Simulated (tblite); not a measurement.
```xyz
21
charge 0, multiplicity 1
C    -2.0541   -1.1548   -0.0106
C    -2.4009    0.3139    0.2210
Si   -0.8375    1.2336   -0.3399
N     0.1191   -0.1910   -0.2862
C     1.5296   -0.2927   -0.3567
C     2.3691    0.9111   -0.6311
C     2.4058    0.2764    0.7287
C    -0.5700   -1.3318    0.2915
H    -2.2260   -1.4008   -1.0598
H    -2.6587   -1.8265    0.6019
H    -2.5927    0.4909    1.2791
H    -3.3032    0.5935   -0.3166
H    -0.8754    1.7661   -1.7060
H    -0.4916    2.3076    0.6065
H     1.8564   -1.2319   -0.7997
H     3.2271    0.7974   -1.2762
H     1.8705    1.8617   -0.7304
H     3.2912   -0.2651    1.0257
H     1.9151    0.8009    1.5339
H    -0.1830   -2.2564   -0.1521
H    -0.4000   -1.3851    1.3764
```

Describe the molecule in this file.

The molecule is C6H13NSi. SMILES: `C1C[SiH2]N(C2CC2)C1`. Independent rings (smallest set): 1 of 3 members, 1 of 5 members. Among its groups: Si–H bond, Si–N bond. This geometry has C1 symmetry. Coordination, clear cases only: 3 C tetrahedral.

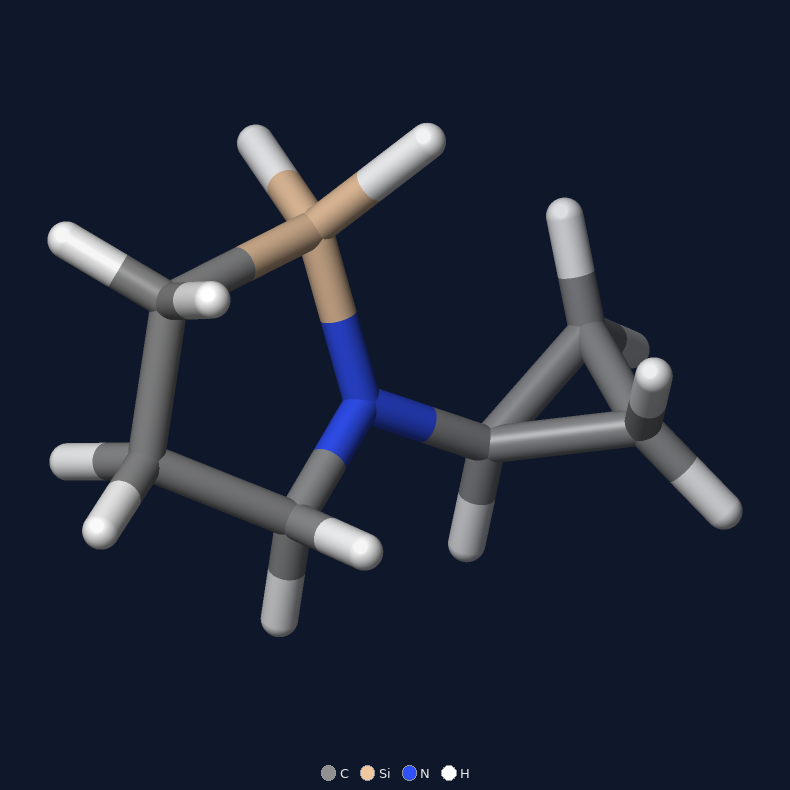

Figure made from data computed with tblite.

Time and hardware: the GFN2-xTB harmonic vibrations run behind this (21 atoms in its input) took 0.69 s (wall time) on one thread of Arm Neoverse V2, with a peak memory of 0.18 GiB. The host was shared with other jobs.
